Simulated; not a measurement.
# Ag: single-point calculation

System: Ag (Fm-3m, 3 atoms in the cell).
Method: DFT, LDA, PAW with the program's default frozen-core files, scalar-relativistic, no spin polarisation.

It belongs to a series of runs on one base structure; here: bulk in the slab's orientation, PAW files. Figures and captions count atoms from 1; the log counts them from 0 in places.

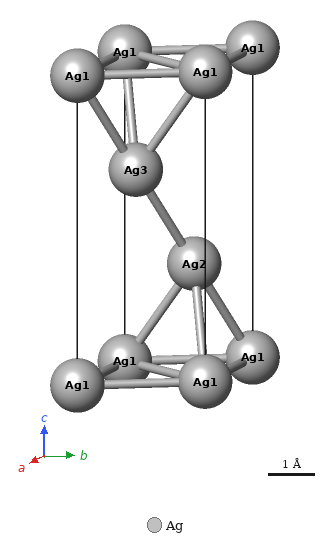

**Figure 1.** The input geometry (ball-and-stick view of the cell of the calculation, seen slightly off an axis; atoms are numbered from 1 in the order of the input). Near neighbours in the crystal (not all of them lie inside the picture): Ag has 12 Ag at 2.83 Å.

Input:
```yaml
crystal:
  lattice:
    - [0.0, 2.0009314982, -2.0009314982]
    - [-2.0009314982, 0.0, 2.0009314982]
    - [4.0018629964, 4.0018629964, 4.0018629964]
  atoms:
    - { symbol: Ag, position: [0.0, 0.0, 0.0] }
    - { symbol: Ag, position: [0.333333333, 0.666666667, 0.333333333] }
    - { symbol: Ag, position: [0.666666667, 0.333333333, 0.666666667] }
kpoints:
  mp_grid: { grid: [13, 13, 5] }
scf:
  occupations: { method: fermi_dirac, width: 0.1 }
hamiltonian:
  xc: lda
  pseudopotentials: { kind: paw }
output:
  forces: true
  stress: true
  eigenvalues: true
```

Command:
```bash
dft run input.yaml --threads 2 --pin off --max-ram 4096MiB --backend cpu --events-out ev --progress --plain --runs-dir out
```

Log:
```
Engine: dft, x86_64-unknown-linux-gnu
Pseudopotentials: kind: paw
Pseudopotential: Ag, paw, valence charge 19, recommended cutoff 420 eV (normal), Ag.paw
Functional definition: SPW92
  exchange = slater_x
  correlation = pw_c
Crystal: 3 atoms, lattice volume = 48.067 Å³
Basis set: ecut = 420 eV, 947 PW (Γ)
Bands: 35, of which v1, the nominal top of the filled ones, is band 29 counted from 1 (28 counted from 0)
Symmetry: 36 space group operations
Space group: Fm-3m (ITA 225), of the structure as read, at distance tolerance 3.6e-5 Å
k-points: 91 of 845
Non-local potential: Ag, projectors of the file, l = 0: 3, l = 1: 2, l = 2: 2, l = 3: 1
PAW form: soft (Blöchl's): semilocal exchange-correlation on the pseudo side does not see the compensation charge
PAW frozen core: Ag, regenerated for the run's functional, and the local potential with it (the file was generated under x = pbe(κ = 0.804, μ = 0.2195149727645171), c = pbe(β = 0.06672455060314922))
PAW one-centre angular grid: Ag, 590 points (default); XC on 64 Gauss nodes
Initial density: superposition of atomic densities (neutral atoms: chi_scale 0, normalization atom), corrected by the library's trained network
Initial wavefunctions: pseudopotential atomic-orbital guess
Functional: x = slater, c = lda
SCF iter   1: F=—  HF=-22374.502952 eV  |F-HF|=—  |Δ(HF+E_count)|=         —  Δρ=1.44e-2  dr2=8.30e-2  ethr=1.77e-3  ⟨swp⟩=5.4  Hψ=10741  notcnv=0  defer=24
preconditioner: auto → Kerker (q_TF=auto, 2.807 Å⁻¹)  [metal: Δε(μ)=0.056 eV  Ē_g=12.070 eV  σ=0.100 eV  W_gap=0.14  n_scr=24 (ndim 8)  ℏωp=30.8 eV  f_vac=0.000  D(μ)=0.63/eV (n_scr^D=2)]
SCF iter   2: F=—  HF=-22374.480020 eV  |F-HF|=—  |Δ(HF+E_count)|=   2.29e-2  Δρ=4.52e-3  dr2=6.13e-3  ethr=1.46e-4  ⟨swp⟩=2.4  Hψ=5411  notcnv=0  defer=47
SCF iter   3: F=—  HF=-22374.478107 eV  |F-HF|=—  |Δ(HF+E_count)|=   1.91e-3  Δρ=1.70e-3  dr2=4.63e-4  ethr=1.07e-5  ⟨swp⟩=2.0  Hψ=3972  notcnv=0  defer=48
SCF iter   4: F=—  HF=-22374.477998 eV  |F-HF|=—  |Δ(HF+E_count)|=   1.10e-4  Δρ=1.44e-4  dr2=4.45e-6  ethr=8.12e-7  ⟨swp⟩=3.0  Hψ=6183  notcnv=0  defer=48
SCF iter   5: F=—  HF=-22374.477998 eV  |F-HF|=—  |Δ(HF+E_count)|=   2.46e-7  Δρ=1.84e-5  dr2=1.60e-7  ethr=7.80e-9  ⟨swp⟩=2.8  Hψ=6360  notcnv=0  defer=48
SCF iter   6: F=-22374.477998 eV  HF=-22374.477998 eV  |F-HF|=4.03e-9  |Δ(HF+E_count)|=   2.49e-8  Δρ=4.34e-6  dr2=7.77e-9  ethr=1.75e-10  ⟨swp⟩=6.7  Hψ=10302  notcnv=0
SCF 1 converged in 6 iterations: F = -22374.477998 eV  dr2 = 7.77e-9
  greatest PAW one-centre occupation: 1.002 electrons in one spin orbital (limit 2), on the Ag atom at site 2 (counted from 0), in its partial waves of l = 0
```

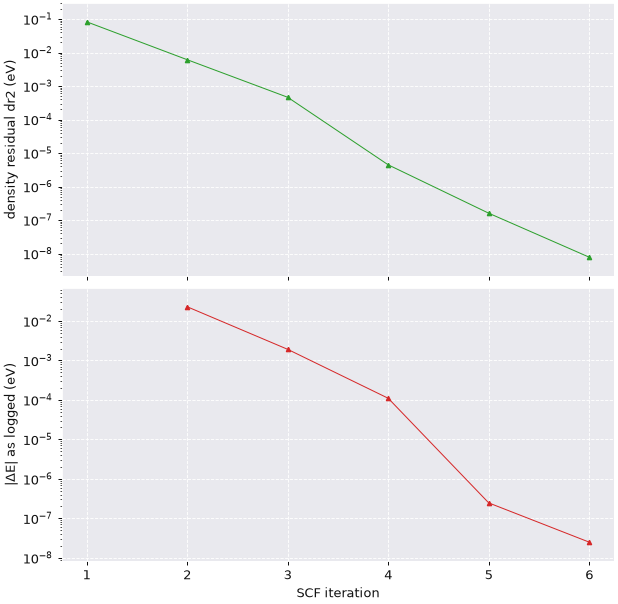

**Figure 2.** Convergence of the self-consistent field: density residual dr2 and size of the energy change against the SCF iteration. The residual falls at every step.

```
SCF converged after 6 iterations
Free energy (F): -22374.477998 eV
Harris-Foulkes:  -22374.477998 eV  (|F-HF|=4.03e-9)
Internal energy: -22374.456011 eV  (E = F + TS)
E sigma→0 (E₀):  -22374.467005 eV
Entropy (-TS):   -0.021986 eV (-7.329 meV/atom)
Fermi energy:    18.545826 eV
--- Per-component energies (eV) ---
  E_band       = -648.158384
  E_kinetic    = 1584.946441
  E_local      = -6300.327438  (includes V_loc(G=0)·N_el)
  E_nonlocal   = 258.529728
  E_hartree    = 2876.629362
  E_xc         = -552.966708
  E_vxc        = -706.333041  (∫ρ·V_xc dr)
  E_paw        = -11310.093166  (= ΣΔE_a)
  E_vpaw       = -1238.240918  (= ΣTr[D̂ρ^β])
  E_aug_tail   = 0.000732  (compensation charges beyond the density's cutoff)
  E_ewald      = -8933.349385
  E_core_change = 2.174422  (= ΣΔE_core)
  E_smearing   = -0.021986  (= −TS)
  E_closure    = 0.000000  (closes the sum)
  Σ components = -22374.477998   (vs F -22374.477998, Δ=0.00e0)
--- Forces (eV/Å), atoms counted from 1 ---
  atom   1  Ag     0.00000000     0.00000000     0.00000000
  atom   2  Ag     0.00000000     0.00000000     0.00000000
  atom   3  Ag    -0.00000000     0.00000000    -0.00000000
  max |Σ_I F_I| component: 5.39e-26 eV/Å
--- Stress (GPa, compression-positive) ---
       -0.172519       0.339446       0.339446
        0.339446      -0.172519       0.339446
        0.339446       0.339446      -0.172519
  P = ⅓ Tr σ = -0.1725 GPa (-1.725 kbar)
--- Band table (eV; the first three rows and the last of 91) ---
  k-point 0: bands = ["-73.5062", "-73.4886", "-73.4886", "-37.0948", "-37.0948", "-36.9641", "-36.9641", "-36.9641", "-36.9641", "-36.9403", "-36.9403", "-36.9356", "10.0763", "11.7232", "11.7232", "13.4193", "13.4193", "13.4217", "13.5440", "13.5440", "13.5440", "13.5440", "14.5996", "14.5996", "14.8419", "14.8419", "15.0711", "15.0711", "15.0711", "15.0711", "26.7430", "26.7430", "34.4098", "34.4772", "34.4772"]
  k-point 1: bands = ["-73.5052", "-73.4933", "-73.4850", "-37.1272", "-37.0531", "-36.9690", "-36.9690", "-36.9578", "-36.9578", "-36.9448", "-36.9416", "-36.9416", "10.2230", "11.6353", "11.6680", "13.3847", "13.4541", "13.4541", "13.4622", "13.4622", "13.6304", "13.6304", "13.7779", "14.5827", "14.5827", "14.7953", "14.7953", "15.3274", "15.3274", "16.2618", "24.3695", "29.3223", "34.0040", "34.4710", "35.0118"]
  k-point 2: bands = ["-73.5023", "-73.4981", "-73.4830", "-37.1450", "-37.0092", "-36.9716", "-36.9716", "-36.9709", "-36.9512", "-36.9512", "-36.9455", "-36.9455", "10.6381", "11.2092", "11.6163", "13.3089", "13.3317", "13.4007", "13.4007", "13.5653", "13.5653", "13.6474", "13.6474", "14.5582", "14.5582", "14.6062", "14.6062", "15.4796", "15.4796", "17.5523", "22.6102", "31.9086", "33.7415", "34.0555", "35.3454"]
  k-point 90: bands = ["-73.4779", "-73.4775", "-73.4760", "-37.1114", "-37.1086", "-37.0933", "-37.0696", "-37.0469", "-37.0461", "-37.0065", "-36.9952", "-36.9926", "12.4251", "12.5064", "12.6363", "12.7602", "12.8188", "12.8755", "13.3156", "13.4833", "13.6011", "14.3802", "14.4108", "14.5623", "15.3514", "15.4433", "15.5300", "20.8838", "21.4776", "22.9463", "23.2102", "23.6474", "23.8966", "27.2376", "29.0241"]
```

Results in brief:

- outcome: converged
- space group (tolerance 0.01 Å): Fm-3m (225)
- electrons treated: 57
- free energy: −22374.4780 eV
- Fermi energy: 18.546 eV
- pressure: −0.17 GPa
- largest force (length of the vector): under 0.001 eV/Å
- hardware: 2 threads of Intel Xeon (Sapphire Rapids), 32 GiB of memory available, shared host
- wall time: 1.9 s (CPU time 3.5 s)
- peak memory: 0.44 GiB
